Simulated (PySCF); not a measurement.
# C2H11BN2: core binding energies at several levels of theory, part 2 of 4

PySCF 2.14.0. Atoms count from 0.

## (5) X-ray photoelectron lines: PBE0, X2C

What the job is given:

```
{"job": {"kind": "xps", "xc": "PBE0"}, "charge": 0, "multiplicity": 1}
N      1.324336     0.917905    -0.459798
C      1.169194    -0.532201    -0.294572
C      0.062958    -0.872274     0.705632
B     -1.269054     0.080855     0.652576
N     -1.383086     0.702841    -0.845410
H      1.436663     1.359337     0.452591
H      2.155578     1.142363    -1.002936
H      2.121572    -1.026940    -0.016891
H      0.909563    -0.939764    -1.290237
H     -0.186892    -1.938775     0.568959
H      0.476730    -0.805127     1.727933
H     -2.318401    -0.512447     0.889174
H     -1.159844     1.081991     1.364279
H     -1.601189     0.010548    -1.561174
H     -2.083289     1.440219    -0.893040
H     -0.424163     1.094587    -1.011643
```

Level: delta-SCF UKS PBE0, pcX-2 on the ionised atom, pcseg-1 elsewhere, spin-free X2C.

Output:

```text
ground state, core basis on atom 0 (N), 156 functions
  cycle   1  E = -216.94789784  |g| = 4.74e-01
  cycle   2  E = -216.93960066  |g| = 5.37e-01
  cycle   3  E = -217.01361083  |g| = 6.03e-02
  cycle   4  E = -217.01437527  |g| = 2.24e-02
  cycle   5  E = -217.01449078  |g| = 6.33e-03
  cycle   6  E = -217.01449972  |g| = 1.66e-03
  cycle   7  E = -217.01449987  |g| = 3.34e-04
  E(ground) = -217.01473237 Eh
hole in N 1s of atom 0
  cycle   1  E = -201.45688710  |g| = 1.87e+00
  cycle   2  E = -201.05177827  |g| = 1.91e+00
  cycle   3  E = -202.11295022  |g| = 2.95e-01
  cycle   4  E = -202.14117171  |g| = 7.08e-02
  cycle   5  E = -202.14327279  |g| = 2.56e-02
  cycle   6  E = -202.14358020  |g| = 3.46e-03
  cycle   7  E = -202.14358750  |g| = 1.55e-03
  cycle   8  E = -202.14358931  |g| = 9.03e-04
  cycle   9  E = -202.14359009  |g| = 2.38e-04
  E(ion) = -202.14381962 Eh   <S^2> = 0.7610   hole on atom = 1.000   binding energy = 404.658 eV
ground state, core basis on atom 1 (C), 156 functions
  cycle   1  E = -217.00449375  |g| = 5.94e-02
  cycle   2  E = -217.00446792  |g| = 2.10e-02
  cycle   3  E = -217.00448676  |g| = 1.89e-02
  cycle   4  E = -217.00456549  |g| = 1.17e-03
  cycle   5  E = -217.00456632  |g| = 1.79e-04
  E(ground) = -217.00486944 Eh
hole in C 1s of atom 1
  cycle   1  E = -205.76757717  |g| = 1.52e+00
  cycle   2  E = -205.27420661  |g| = 1.72e+00
  cycle   3  E = -206.28942735  |g| = 2.77e-01
  cycle   4  E = -206.31835739  |g| = 7.80e-02
  cycle   5  E = -206.32055631  |g| = 3.00e-02
  cycle   6  E = -206.32095208  |g| = 4.14e-03
  cycle   7  E = -206.32096594  |g| = 1.83e-03
  cycle   8  E = -206.32097003  |g| = 1.09e-03
  cycle   9  E = -206.32097080  |g| = 3.42e-04
  E(ion) = -206.32120883 Eh   <S^2> = 0.7645   hole on atom = 1.000   binding energy = 290.717 eV
ground state, core basis on atom 2 (C), 156 functions
  cycle   1  E = -217.00313988  |g| = 5.83e-02
  cycle   2  E = -217.00313294  |g| = 1.42e-02
  cycle   3  E = -217.00313113  |g| = 1.41e-02
  cycle   4  E = -217.00317912  |g| = 7.68e-04
  cycle   5  E = -217.00317930  |g| = 1.73e-04
  E(ground) = -217.00323302 Eh
hole in C 1s of atom 2
  cycle   1  E = -205.83694261  |g| = 1.52e+00
  cycle   2  E = -205.45677647  |g| = 1.62e+00
  cycle   3  E = -206.37010534  |g| = 2.51e-01
  cycle   4  E = -206.39500191  |g| = 5.31e-02
  cycle   5  E = -206.39601577  |g| = 2.25e-02
  cycle   6  E = -206.39623725  |g| = 3.81e-03
  cycle   7  E = -206.39624701  |g| = 1.80e-03
  cycle   8  E = -206.39624974  |g| = 9.70e-04
  cycle   9  E = -206.39625030  |g| = 2.93e-04
  E(ion) = -206.39634303 Eh   <S^2> = 0.7631   hole on atom = 1.000   binding energy = 288.628 eV
ground state, core basis on atom 3 (B), 156 functions
  cycle   1  E = -216.99821797  |g| = 4.57e-02
  cycle   2  E = -216.99822000  |g| = 1.29e-02
  cycle   3  E = -216.99822744  |g| = 1.16e-02
  cycle   4  E = -216.99826148  |g| = 9.10e-04
  cycle   5  E = -216.99826141  |g| = 1.32e-04
  E(ground) = -216.99791902 Eh
hole in B 1s of atom 3
  cycle   1  E = -209.48013576  |g| = 1.18e+00
  cycle   2  E = -209.26016641  |g| = 1.20e+00
  cycle   3  E = -209.87825572  |g| = 2.18e-01
  cycle   4  E = -209.89904035  |g| = 8.62e-02
  cycle   5  E = -209.90201532  |g| = 1.79e-02
  cycle   6  E = -209.90216739  |g| = 3.88e-03
  cycle   7  E = -209.90217655  |g| = 2.00e-03
  cycle   8  E = -209.90217994  |g| = 8.51e-04
  cycle   9  E = -209.90218086  |g| = 2.75e-04
  E(ion) = -209.90189208 Eh   <S^2> = 0.7640   hole on atom = 1.000   binding energy = 193.093 eV
ground state, core basis on atom 4 (N), 156 functions
  cycle   1  E = -217.01435679  |g| = 7.25e-02
  cycle   2  E = -217.01433671  |g| = 1.81e-02
  cycle   3  E = -217.01431760  |g| = 2.05e-02
  cycle   4  E = -217.01440158  |g| = 6.11e-04
  cycle   5  E = -217.01440063  |g| = 1.52e-04
  E(ground) = -217.01415810 Eh
hole in N 1s of atom 4
  cycle   1  E = -201.40967808  |g| = 1.86e+00
  cycle   2  E = -201.00701767  |g| = 1.90e+00
  cycle   3  E = -202.04672098  |g| = 3.33e-01
  cycle   4  E = -202.07492276  |g| = 1.75e-01
  cycle   5  E = -202.08799577  |g| = 3.15e-02
  cycle   6  E = -202.08839484  |g| = 5.28e-03
  cycle   7  E = -202.08840949  |g| = 2.02e-03
  cycle   8  E = -202.08841233  |g| = 8.33e-04
  cycle   9  E = -202.08841288  |g| = 3.47e-04
  E(ion) = -202.08827391 Eh   <S^2> = 0.7607   hole on atom = 1.000   binding energy = 406.154 eV
```

Wall time 43 s (1 thread of Arm Neoverse V1, shared host); peak memory 0.64 GiB.

The holes in one table. −ε is the ground-state orbital energy:

```csv
hole,stands for,environment,ΔSCF (eV),−ε (eV),⟨S²⟩
N1s on N0,N0,amine nitrogen,404.66,391.5,0.761
C1s on C1,C1,sp3 CH2 bonded to N,290.72,278.8,0.764
C1s on C2,C2,sp3 CH2 bonded to B,288.63,276.9,0.763
B1s on B3,B3,"boron bonded to C, N, 2 H",193.09,182.5,0.764
N1s on N4,N4,donor nitrogen of a Lewis adduct,406.15,392.7,0.761
```

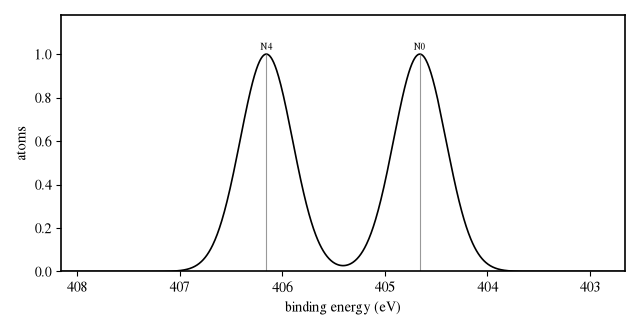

The N1s photoelectron lines, weighted by the number of atoms. Lines are broadened to a width of 0.60 eV (Gaussian).

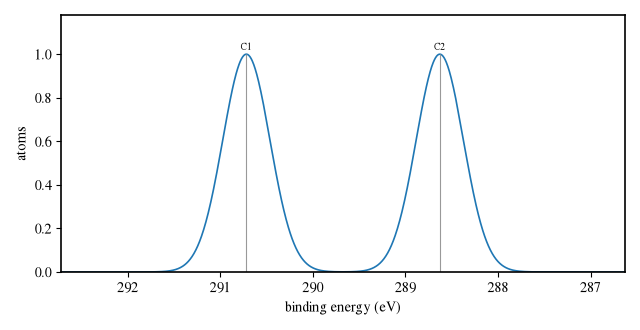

The C1s photoelectron lines, weighted by the number of atoms. Lines are broadened to a width of 0.60 eV (Gaussian).

## (6) Core-electron binding energies: PBE, X2C

The job, as its differences from that of step 5:

```diff
@@ -1,2 +1,2 @@
-{"job": {"kind": "xps", "xc": "PBE0"}, "charge": 0, "multiplicity": 1}
+{"job": {"kind": "xps", "xc": "PBE"}, "charge": 0, "multiplicity": 1}
 N      1.324336     0.917905    -0.459798
```

With the program's defaults for keys left out, this is: delta-SCF UKS PBE, pcX-2 on the ionised atom, pcseg-1 elsewhere, spin-free X2C.

Output:

```text
ground state, core basis on atom 0 (N), 156 functions
  cycle   1  E = -216.86239033  |g| = 6.32e-01
  cycle   2  E = -216.68259693  |g| = 1.05e+00
  cycle   3  E = -216.97796799  |g| = 1.04e-01
  cycle   4  E = -216.98051981  |g| = 4.03e-02
  cycle   5  E = -216.98087521  |g| = 1.46e-02
  cycle   6  E = -216.98091987  |g| = 4.21e-03
  cycle   7  E = -216.98092469  |g| = 7.74e-04
  cycle   8  E = -216.98092299  |g| = 2.73e-04
  E(ground) = -216.98123419 Eh
hole in N 1s of atom 0
  cycle   1  E = -201.43387137  |g| = 1.88e+00
  cycle   2  E = -197.48235343  |g| = 3.09e+00
  cycle   3  E = -201.83637636  |g| = 6.57e-01
  cycle   4  E = -202.03504877  |g| = 3.89e-01
  cycle   5  E = -202.11343687  |g| = 1.32e-01
  cycle   6  E = -202.12133029  |g| = 3.15e-02
  cycle   7  E = -202.12183268  |g| = 8.39e-03
  cycle   8  E = -202.12186662  |g| = 1.94e-03
  cycle   9  E = -202.12186820  |g| = 9.72e-04
  cycle  10  E = -202.12186837  |g| = 3.29e-04
  E(ion) = -202.12217604 Eh   <S^2> = 0.7589   hole on atom = 1.000   binding energy = 404.336 eV
ground state, core basis on atom 1 (C), 156 functions
  cycle   1  E = -216.97049686  |g| = 7.33e-02
  cycle   2  E = -216.97037482  |g| = 2.93e-02
  cycle   3  E = -216.97029754  |g| = 3.43e-02
  cycle   4  E = -216.97057700  |g| = 1.36e-03
  cycle   5  E = -216.97057678  |g| = 5.24e-04
  cycle   6  E = -216.97057705  |g| = 8.78e-05
  E(ground) = -216.97101503 Eh
hole in C 1s of atom 1
  cycle   1  E = -205.74651188  |g| = 1.53e+00
  cycle   2  E = -202.45816148  |g| = 2.76e+00
  cycle   3  E = -206.02535973  |g| = 7.14e-01
  cycle   4  E = -206.22205348  |g| = 4.40e-01
  cycle   5  E = -206.29416345  |g| = 1.25e-01
  cycle   6  E = -206.30022743  |g| = 3.95e-02
  cycle   7  E = -206.30109252  |g| = 6.72e-03
  cycle   8  E = -206.30110985  |g| = 2.89e-03
  cycle   9  E = -206.30111240  |g| = 8.62e-04
  cycle  10  E = -206.30111352  |g| = 2.07e-04
  E(ion) = -206.30145962 Eh   <S^2> = 0.7616   hole on atom = 1.000   binding energy = 290.333 eV
ground state, core basis on atom 2 (C), 156 functions
  cycle   1  E = -216.96937348  |g| = 7.24e-02
  cycle   2  E = -216.96932178  |g| = 2.01e-02
  cycle   3  E = -216.96923951  |g| = 2.72e-02
  cycle   4  E = -216.96941446  |g| = 1.56e-03
  cycle   5  E = -216.96941382  |g| = 5.24e-04
  cycle   6  E = -216.96941302  |g| = 8.55e-05
  E(ground) = -216.96949604 Eh
hole in C 1s of atom 2
  cycle   1  E = -205.81411166  |g| = 1.53e+00
  cycle   2  E = -204.84856496  |g| = 2.04e+00
  cycle   3  E = -206.32624939  |g| = 3.38e-01
  cycle   4  E = -206.36899495  |g| = 1.16e-01
  cycle   5  E = -206.37353043  |g| = 5.55e-02
  cycle   6  E = -206.37481999  |g| = 7.55e-03
  cycle   7  E = -206.37484173  |g| = 3.32e-03
  cycle   8  E = -206.37484615  |g| = 1.16e-03
  cycle   9  E = -206.37484656  |g| = 2.89e-04
  E(ion) = -206.37496539 Eh   <S^2> = 0.7607   hole on atom = 1.000   binding energy = 288.292 eV
ground state, core basis on atom 3 (B), 156 functions
  cycle   1  E = -216.96518583  |g| = 5.59e-02
  cycle   2  E = -216.96517301  |g| = 1.38e-02
  cycle   3  E = -216.96514124  |g| = 1.76e-02
  cycle   4  E = -216.96522054  |g| = 1.75e-03
  cycle   5  E = -216.96522053  |g| = 4.36e-04
  E(ground) = -216.96474294 Eh
hole in B 1s of atom 3
  cycle   1  E = -209.45590579  |g| = 1.19e+00
  cycle   2  E = -207.97430988  |g| = 1.90e+00
  cycle   3  E = -209.76619978  |g| = 4.80e-01
  cycle   4  E = -209.83509508  |g| = 3.26e-01
  cycle   5  E = -209.87916430  |g| = 6.95e-02
  cycle   6  E = -209.88114958  |g| = 2.26e-02
  cycle   7  E = -209.88138000  |g| = 5.49e-03
  cycle   8  E = -209.88139559  |g| = 1.30e-03
  cycle   9  E = -209.88139556  |g| = 8.03e-04
  cycle  10  E = -209.88139650  |g| = 2.60e-04
  E(ion) = -209.88099302 Eh   <S^2> = 0.7620   hole on atom = 1.000   binding energy = 192.759 eV
ground state, core basis on atom 4 (N), 156 functions
  cycle   1  E = -216.98072286  |g| = 9.14e-02
  cycle   2  E = -216.98055100  |g| = 3.56e-02
  cycle   3  E = -216.98037715  |g| = 4.63e-02
  cycle   4  E = -216.98082091  |g| = 3.27e-03
  cycle   5  E = -216.98082409  |g| = 5.24e-04
  cycle   6  E = -216.98082387  |g| = 2.18e-04
  E(ground) = -216.98051148 Eh
hole in N 1s of atom 4
  cycle   1  E = -201.38958220  |g| = 1.88e+00
  cycle   2  E = -198.52499820  |g| = 2.82e+00
  cycle   3  E = -201.82995330  |g| = 6.62e-01
  cycle   4  E = -201.95774888  |g| = 4.82e-01
  cycle   5  E = -202.05979909  |g| = 1.49e-01
  cycle   6  E = -202.06846386  |g| = 5.14e-02
  cycle   7  E = -202.06965403  |g| = 1.14e-02
  cycle   8  E = -202.06971562  |g| = 2.16e-03
  cycle   9  E = -202.06971771  |g| = 5.78e-04
  cycle  10  E = -202.06971754  |g| = 2.30e-04
  E(ion) = -202.06955032 Eh   <S^2> = 0.7586   hole on atom = 1.000   binding energy = 405.748 eV
```

It took 27 s on 1 thread of Arm Neoverse V1, shared host; peak memory 0.63 GiB.

Binding energies by hole, beside the orbital energy of the ground state; the difference holds orbital relaxation and, for a density functional, its self-interaction error:

```csv
hole,stands for,environment,ΔSCF (eV),−ε (eV),⟨S²⟩
N1s on N0,N0,amine nitrogen,404.34,380.6,0.759
C1s on C1,C1,sp3 CH2 bonded to N,290.33,269.5,0.762
C1s on C2,C2,sp3 CH2 bonded to B,288.29,267.7,0.761
B1s on B3,B3,"boron bonded to C, N, 2 H",192.76,175.0,0.762
N1s on N4,N4,donor nitrogen of a Lewis adduct,405.75,381.8,0.759
```

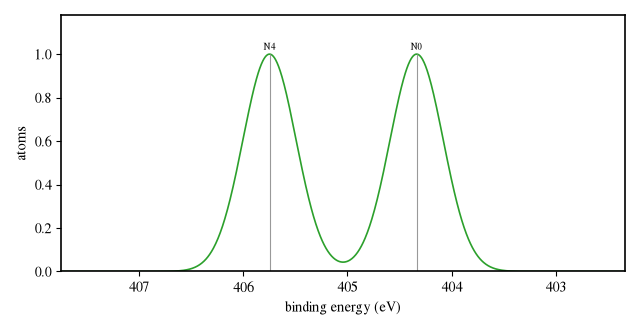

The N1s photoelectron lines, weighted by the number of atoms. Lines are broadened to a width of 0.60 eV (Gaussian).

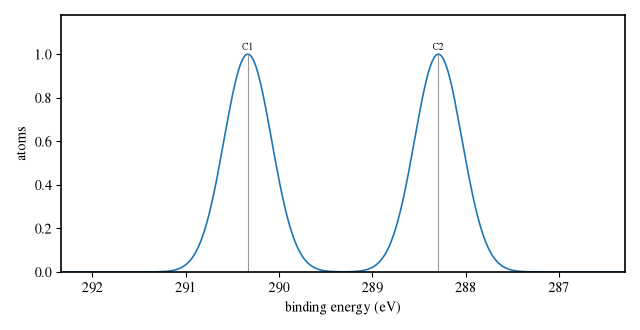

The C1s photoelectron lines, weighted by the number of atoms. Lines are broadened to a width of 0.60 eV (Gaussian).

## (7) Core holes by ΔSCF: HF, X2C

The job, as its differences from that of step 6:

```diff
@@ -1,2 +1,2 @@
-{"job": {"kind": "xps", "xc": "PBE"}, "charge": 0, "multiplicity": 1}
+{"job": {"kind": "xps", "xc": "HF"}, "charge": 0, "multiplicity": 1}
 N      1.324336     0.917905    -0.459798
```

Method: delta-SCF UKS HF, pcX-2 on the ionised atom, pcseg-1 elsewhere, spin-free X2C.

Output:

```text
ground state, core basis on atom 0 (N), 156 functions
  cycle   1  E = -215.71718376  |g| = 4.49e-01
  cycle   2  E = -215.78072344  |g| = 1.50e-01
  cycle   3  E = -215.78651843  |g| = 5.45e-02
  cycle   4  E = -215.78739146  |g| = 8.35e-03
  cycle   5  E = -215.78741786  |g| = 2.62e-03
  cycle   6  E = -215.78742081  |g| = 7.45e-04
  cycle   7  E = -215.78742111  |g| = 2.37e-04
  E(ground) = -215.78742111 Eh
hole in N 1s of atom 0
  cycle   1  E = -200.22650429  |g| = 1.84e+00
  cycle   2  E = -200.64075102  |g| = 1.00e+00
  cycle   3  E = -200.90725987  |g| = 1.12e-01
  cycle   4  E = -200.91164365  |g| = 2.20e-02
  cycle   5  E = -200.91217663  |g| = 1.27e-02
  cycle   6  E = -200.91242404  |g| = 5.90e-03
  cycle   7  E = -200.91248392  |g| = 1.91e-03
  cycle   8  E = -200.91248998  |g| = 5.50e-04
  cycle   9  E = -200.91249034  |g| = 2.10e-04
  E(ion) = -200.91249034 Eh   <S^2> = 0.7779   hole on atom = 1.000   binding energy = 404.767 eV
ground state, core basis on atom 1 (C), 156 functions
  cycle   1  E = -215.77838742  |g| = 2.90e-02
  cycle   2  E = -215.77849350  |g| = 6.89e-03
  cycle   3  E = -215.77850328  |g| = 3.01e-03
  cycle   4  E = -215.77850543  |g| = 3.79e-04
  E(ground) = -215.77850543 Eh
hole in C 1s of atom 1
  cycle   1  E = -204.52871011  |g| = 1.49e+00
  cycle   2  E = -204.86185172  |g| = 8.10e-01
  cycle   3  E = -205.07648208  |g| = 1.18e-01
  cycle   4  E = -205.08243649  |g| = 2.59e-02
  cycle   5  E = -205.08309161  |g| = 1.67e-02
  cycle   6  E = -205.08355666  |g| = 1.02e-02
  cycle   7  E = -205.08385147  |g| = 3.27e-03
  cycle   8  E = -205.08387999  |g| = 8.73e-04
  cycle   9  E = -205.08388135  |g| = 4.16e-04
  E(ion) = -205.08388135 Eh   <S^2> = 0.7937   hole on atom = 1.000   binding energy = 291.016 eV
ground state, core basis on atom 2 (C), 156 functions
  cycle   1  E = -215.77664439  |g| = 2.51e-02
  cycle   2  E = -215.77670590  |g| = 4.59e-03
  cycle   3  E = -215.77671062  |g| = 1.98e-03
  cycle   4  E = -215.77671164  |g| = 3.12e-04
  E(ground) = -215.77671164 Eh
hole in C 1s of atom 2
  cycle   1  E = -204.60468462  |g| = 1.50e+00
  cycle   2  E = -204.95654112  |g| = 7.79e-01
  cycle   3  E = -205.15787605  |g| = 1.06e-01
  cycle   4  E = -205.16263248  |g| = 2.11e-02
  cycle   5  E = -205.16318407  |g| = 1.37e-02
  cycle   6  E = -205.16353315  |g| = 7.52e-03
  cycle   7  E = -205.16367086  |g| = 2.36e-03
  cycle   8  E = -205.16368297  |g| = 7.41e-04
  cycle   9  E = -205.16368380  |g| = 3.28e-04
  E(ion) = -205.16368380 Eh   <S^2> = 0.7859   hole on atom = 1.000   binding energy = 288.795 eV
ground state, core basis on atom 3 (B), 156 functions
  cycle   1  E = -215.77004701  |g| = 2.38e-02
  cycle   2  E = -215.77012442  |g| = 4.82e-03
  cycle   3  E = -215.77013041  |g| = 1.90e-03
  cycle   4  E = -215.77013149  |g| = 3.35e-04
  E(ground) = -215.77013149 Eh
hole in B 1s of atom 3
  cycle   1  E = -208.24624182  |g| = 1.16e+00
  cycle   2  E = -208.56241859  |g| = 4.79e-01
  cycle   3  E = -208.65812523  |g| = 8.61e-02
  cycle   4  E = -208.66192681  |g| = 1.94e-02
  cycle   5  E = -208.66234769  |g| = 1.29e-02
  cycle   6  E = -208.66266230  |g| = 7.97e-03
  cycle   7  E = -208.66287284  |g| = 2.52e-03
  cycle   8  E = -208.66289147  |g| = 7.97e-04
  cycle   9  E = -208.66289250  |g| = 4.08e-04
  E(ion) = -208.66289250 Eh   <S^2> = 0.7867   hole on atom = 1.000   binding energy = 193.398 eV
ground state, core basis on atom 4 (N), 156 functions
  cycle   1  E = -215.78695827  |g| = 2.76e-02
  cycle   2  E = -215.78701662  |g| = 3.48e-03
  cycle   3  E = -215.78701936  |g| = 1.66e-03
  cycle   4  E = -215.78701994  |g| = 2.76e-04
  E(ground) = -215.78701994 Eh
hole in N 1s of atom 4
  cycle   1  E = -200.17134617  |g| = 1.84e+00
  cycle   2  E = -200.59642152  |g| = 9.73e-01
  cycle   3  E = -200.84336068  |g| = 1.09e-01
  cycle   4  E = -200.84743043  |g| = 2.31e-02
  cycle   5  E = -200.84789846  |g| = 1.44e-02
  cycle   6  E = -200.84816195  |g| = 6.60e-03
  cycle   7  E = -200.84823901  |g| = 1.79e-03
  cycle   8  E = -200.84824435  |g| = 5.64e-04
  cycle   9  E = -200.84824477  |g| = 2.42e-04
  E(ion) = -200.84824477 Eh   <S^2> = 0.7765   hole on atom = 1.000   binding energy = 406.505 eV
```

Run time: 22 s. Hardware: 1 thread of Arm Neoverse V1, shared host; peak memory 0.57 GiB.

Binding energies by hole, beside the orbital energy of the ground state; the difference holds orbital relaxation and, for a density functional, its self-interaction error:

```csv
hole,stands for,environment,ΔSCF (eV),−ε (eV),⟨S²⟩
N1s on N0,N0,amine nitrogen,404.77,423.4,0.778
C1s on C1,C1,sp3 CH2 bonded to N,291.02,306.1,0.794
C1s on C2,C2,sp3 CH2 bonded to B,288.80,304.0,0.786
B1s on B3,B3,"boron bonded to C, N, 2 H",193.40,204.7,0.787
N1s on N4,N4,donor nitrogen of a Lewis adduct,406.50,424.9,0.777
```

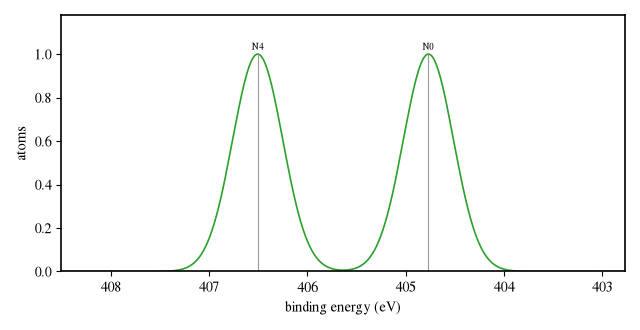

The N1s photoelectron lines, weighted by the number of atoms. Lines are broadened to a width of 0.60 eV (Gaussian).

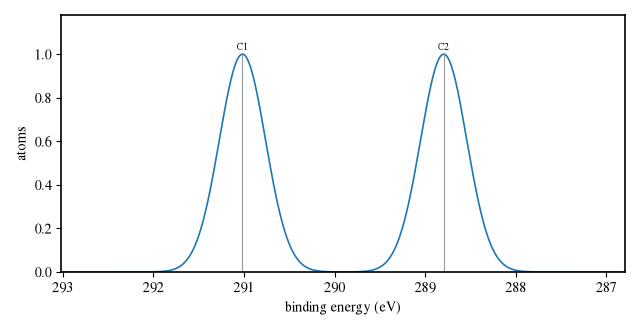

The C1s photoelectron lines, weighted by the number of atoms. Lines are broadened to a width of 0.60 eV (Gaussian).

(Continued in part 3 of 4.)
